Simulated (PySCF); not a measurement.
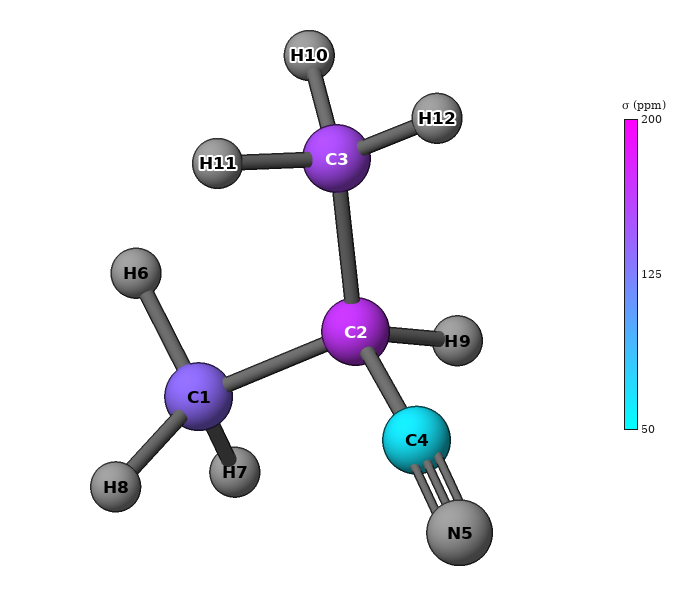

Atoms are coloured by their isotropic NMR shieldings (C only, the others grey). Geometry: a distorted geometry made from a computed GFN2-xTB structure, not a minimum. Level of theory: GIAO PBE0/pcSseg-1 NMR shielding, non-relativistic, gas phase (PySCF 2.14.0).

Give the isotropic NMR shieldings of the C atoms atom by atom.

| atom | σ (ppm) |
| --- | --- |
| C1 | 135.3 |
| C2 | 167.7 |
| C3 | 153.2 |
| C4 | 63.2 |

Time and hardware: the PBE0/pcSseg-1 NMR shielding run behind this (12 atoms in its input) needed 9.4 s of wall time on one thread (processor not recorded).
